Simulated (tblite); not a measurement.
## Geometry relaxation, with input and output: CH₄ (charge +1)

- system: CH₄, charge +1, multiplicity 2
- method: GFN2-xTB geometry optimisation, gas phase (tblite 0.8.0)

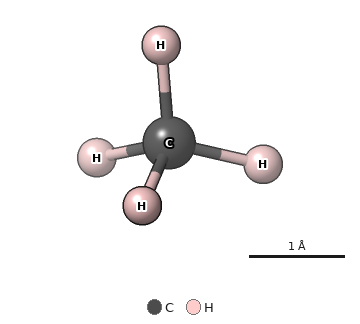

Fig. 1: The starting structure (ball-and-stick view, seen at a tilt).

**Summary**

```tsv
quantity	value
outcome	converged
total energy	−97.0529 eV
hardware	1 CPU thread, shared host
peak memory	0.36 GiB
```

**Input file**
```
{"job": {"kind": "relax", "xc": "GFN2-xTB", "basis": "xTB"}, "charge": 1, "multiplicity": 2}
C      1.194300     0.510300    -0.114000
H      2.175600     0.132600    -0.335400
H      0.972800     1.268600    -0.872500
H      1.210200     1.048800     0.843400
H      0.467400    -0.276800    -0.090700
```

The first line tells a small driver script what to run in tblite; the rest is the geometry in Å.

Launched with:
```bash
OMP_NUM_THREADS=1 python <driver script> task.json out
```

**What the program printed**
```
step      E/eV     max force
  0     -96.68629    1.221
  1     -96.72939    0.668
  2     -96.77369    0.720
  3     -96.82172    1.207
  4     -96.86282    1.235
  5     -97.00014    0.846
  6     -97.04934    0.300
  7     -97.05218    0.094
  8     -97.05238    0.049
  9     -97.05257    0.046
 10     -97.05276    0.051
 11     -97.05285    0.028
 12     -97.05287    0.012
 13     -97.05288    0.013
 14     -97.05289    0.017
 15     -97.05290    0.011
 16     -97.05290    0.004
```

**Trajectory as extended XYZ (Å, eV, eV/Å), 17 frames, from step=0 to step=16**
```
5
Properties=species:S:1:pos:R:3:forces:R:3 step=0 energy=-96.68629
C     1.1943    0.5103   -0.1140   -0.1370   0.4720   0.2000
H     2.1756    0.1326   -0.3354    0.9380  -0.5680  -0.5370
H     0.9728    1.2686   -0.8725    0.1040   0.6460  -0.3350
H     1.2102    1.0488    0.8434   -0.3580   0.3550   0.4040
H     0.4674   -0.2768   -0.0907   -0.5480  -0.9050   0.2690
5
Properties=species:S:1:pos:R:3:forces:R:3 step=1 energy=-96.72939
C     1.1923    0.5170   -0.1111    0.0120   0.0760   0.0480
H     2.1890    0.1245   -0.3431    0.2790  -0.3700  -0.4810
H     0.9743    1.2779   -0.8773    0.2310   0.5060  -0.1680
H     1.2051    1.0538    0.8491   -0.4390   0.2940   0.2920
H     0.4596   -0.2897   -0.0869   -0.0810  -0.5070   0.3090
5
Properties=species:S:1:pos:R:3:forces:R:3 step=2 energy=-96.77369
C     1.1919    0.5223   -0.1084    0.1230  -0.1400  -0.0550
H     2.2035    0.1094   -0.3615   -0.4690  -0.1780  -0.5160
H     0.9822    1.2978   -0.8846    0.5070   0.2640   0.2070
H     1.1891    1.0653    0.8608   -0.6510   0.1350  -0.0740
H     0.4537   -0.3112   -0.0755    0.4900  -0.0820   0.4380
5
Properties=species:S:1:pos:R:3:forces:R:3 step=3 energy=-96.82172
C     1.1932    0.5286   -0.1051    0.2060  -0.2810  -0.1810
H     2.2149    0.0846   -0.3979   -1.1520   0.1250  -0.3370
H     1.0038    1.3301   -0.8897    0.6380  -0.1620   0.5860
H     1.1535    1.0832    0.8741   -0.6570  -0.1530  -0.4990
H     0.4550   -0.3431   -0.0507    0.9640   0.4700   0.4310
5
Properties=species:S:1:pos:R:3:forces:R:3 step=4 energy=-96.86282
C     1.1955    0.5306   -0.1051    0.1750  -0.2940  -0.2080
H     2.2100    0.0732   -0.4195   -1.2020   0.2240  -0.1720
H     1.0211    1.3442   -0.8859    0.5560  -0.3030   0.6310
H     1.1289    1.0901    0.8750   -0.5160  -0.2510  -0.5880
H     0.4648   -0.3546   -0.0337    0.9860   0.6240   0.3370
5
Properties=species:S:1:pos:R:3:forces:R:3 step=5 energy=-97.00014
C     1.2047    0.5308   -0.1101   -0.0350  -0.1190  -0.0160
H     2.1682    0.0501   -0.4782   -0.7130   0.2290   0.0960
H     1.0796    1.3709   -0.8587    0.2290  -0.3360   0.4030
H     1.0535    1.0995    0.8599   -0.1000  -0.3450  -0.5590
H     0.5144   -0.3678    0.0179    0.6200   0.5710   0.0770
5
Properties=species:S:1:pos:R:3:forces:R:3 step=6 energy=-97.04934
C     1.2080    0.5286   -0.1127   -0.1340   0.1490   0.1120
H     2.1326    0.0465   -0.5003   -0.0710   0.0100   0.0260
H     1.1098    1.3727   -0.8366    0.0470  -0.0790   0.0680
H     1.0194    1.0945    0.8391    0.0330  -0.1880  -0.2320
H     0.5504   -0.3589    0.0413    0.1250   0.1080   0.0260
5
Properties=species:S:1:pos:R:3:forces:R:3 step=7 energy=-97.05218
C     1.2065    0.5306   -0.1113   -0.0420   0.0830   0.0100
H     2.1261    0.0464   -0.5029    0.0030  -0.0120   0.0180
H     1.1148    1.3714   -0.8323    0.0140   0.0170  -0.0320
H     1.0153    1.0907    0.8324    0.0180  -0.0650  -0.0230
H     0.5576   -0.3556    0.0449    0.0070  -0.0220   0.0260
5
Properties=species:S:1:pos:R:3:forces:R:3 step=8 energy=-97.05238
C     1.2058    0.5320   -0.1111   -0.0150   0.0270  -0.0230
H     2.1257    0.0461   -0.5029   -0.0140  -0.0020   0.0250
H     1.1155    1.3717   -0.8326    0.0090   0.0250  -0.0410
H     1.0151    1.0895    0.8317    0.0100  -0.0360   0.0190
H     0.5582   -0.3559    0.0457    0.0100  -0.0130   0.0200
5
Properties=species:S:1:pos:R:3:forces:R:3 step=9 energy=-97.05257
C     1.2050    0.5334   -0.1115    0.0020  -0.0160  -0.0390
H     2.1250    0.0459   -0.5023   -0.0230   0.0030   0.0250
H     1.1161    1.3725   -0.8337    0.0040   0.0240  -0.0390
H     1.0153    1.0879    0.8316    0.0020  -0.0130   0.0430
H     0.5589   -0.3563    0.0466    0.0150   0.0010   0.0110
5
Properties=species:S:1:pos:R:3:forces:R:3 step=10 energy=-97.05276
C     1.2039    0.5351   -0.1127    0.0140  -0.0350  -0.0350
H     2.1240    0.0458   -0.5008   -0.0210   0.0030   0.0150
H     1.1167    1.3738   -0.8359   -0.0030   0.0120  -0.0250
H     1.0159    1.0855    0.8324   -0.0060   0.0060   0.0460
H     0.5598   -0.3567    0.0478    0.0160   0.0140  -0.0010
5
Properties=species:S:1:pos:R:3:forces:R:3 step=11 energy=-97.05285
C     1.2033    0.5358   -0.1138    0.0120  -0.0170  -0.0130
H     2.1233    0.0457   -0.4997   -0.0090  -0.0040   0.0020
H     1.1169    1.3746   -0.8376   -0.0060   0.0000  -0.0090
H     1.0163    1.0841    0.8335   -0.0080   0.0070   0.0260
H     0.5605   -0.3567    0.0484    0.0100   0.0150  -0.0060
5
Properties=species:S:1:pos:R:3:forces:R:3 step=12 energy=-97.05287
C     1.2033    0.5358   -0.1142    0.0070   0.0020   0.0020
H     2.1231    0.0456   -0.4993   -0.0010  -0.0070  -0.0030
H     1.1168    1.3747   -0.8382   -0.0050  -0.0050  -0.0030
H     1.0164    1.0838    0.8341   -0.0060   0.0010   0.0090
H     0.5607   -0.3565    0.0484    0.0050   0.0090  -0.0060
5
Properties=species:S:1:pos:R:3:forces:R:3 step=13 energy=-97.05288
C     1.2035    0.5358   -0.1142    0.0040   0.0100   0.0070
H     2.1231    0.0455   -0.4993    0.0020  -0.0070  -0.0030
H     1.1166    1.3746   -0.8383   -0.0040  -0.0050  -0.0010
H     1.0163    1.0838    0.8344   -0.0040  -0.0030   0.0010
H     0.5609   -0.3562    0.0482    0.0030   0.0050  -0.0040
5
Properties=species:S:1:pos:R:3:forces:R:3 step=14 energy=-97.05289
C     1.2038    0.5360   -0.1141    0.0010   0.0140   0.0100
H     2.1230    0.0451   -0.4993    0.0030  -0.0060  -0.0030
H     1.1164    1.3744   -0.8386   -0.0020  -0.0040   0.0000
H     1.0161    1.0837    0.8348   -0.0010  -0.0050  -0.0050
H     0.5611   -0.3558    0.0480    0.0000   0.0000  -0.0020
5
Properties=species:S:1:pos:R:3:forces:R:3 step=15 energy=-97.05290
C     1.2040    0.5364   -0.1140   -0.0010   0.0090   0.0060
H     2.1229    0.0448   -0.4994    0.0020  -0.0030  -0.0010
H     1.1161    1.3743   -0.8388   -0.0010  -0.0010   0.0010
H     1.0159    1.0836    0.8352    0.0010  -0.0030  -0.0060
H     0.5614   -0.3555    0.0478   -0.0010  -0.0020   0.0000
5
Properties=species:S:1:pos:R:3:forces:R:3 step=16 energy=-97.05290
C     1.2041    0.5366   -0.1139    0.0000   0.0030   0.0020
H     2.1229    0.0446   -0.4994    0.0000  -0.0010   0.0000
H     1.1161    1.3742   -0.8389    0.0000   0.0000   0.0000
H     1.0158    1.0834    0.8352    0.0010  -0.0010  -0.0020
H     0.5615   -0.3554    0.0477    0.0000  -0.0010   0.0000
```

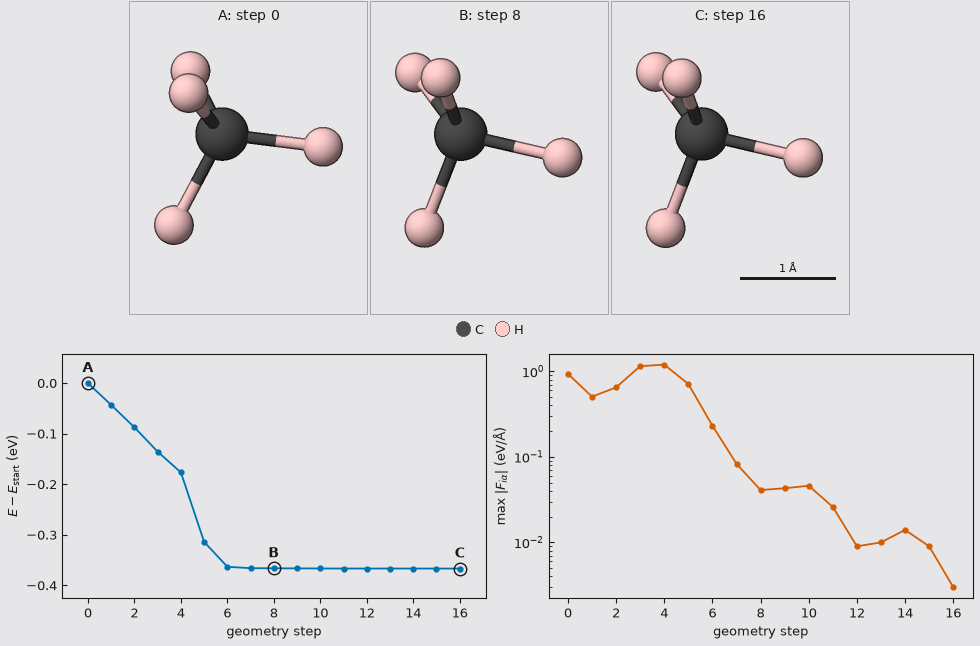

Fig. 2: Frames of the relaxation (ball-and-stick view, seen at a tilt) above the curves, on which the letters mark them (steps are counted from 0).

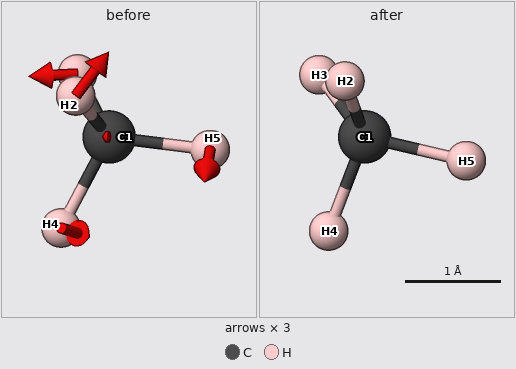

Fig. 3: Before (left) and after (right) the relaxation, at one scale (ball-and-stick view, seen at a tilt). The red arrows give the displacements, magnified 3 times. The largest moves after the best rigid fit, 0.20 Å, are those of H2 and H4. By element the largest moves are H 0.20 Å, C 0.03 Å. Among the contacts that change: C1–H2 1.075 → 1.111 Å, C1–H3 1.095 → 1.111 Å. Among the angles that change: H2–C1–H4 109.8° → 130.9°, H3–C1–H5 112.7° → 130.9°, H2–C1–H5 111.5° → 100.0°. After 16 geometry steps the energy has fallen by 0.367 eV. Largest force component: 0.94 eV/Å at the start, 0.003 eV/Å at the end. (Atoms are counted from 1 in the order of the input.)

Cost: the GFN2-xTB geometry optimisation behind this (5 atoms in its input) took 0.03 s (wall time) on one thread of Arm Neoverse V1. The machine was shared with other jobs.
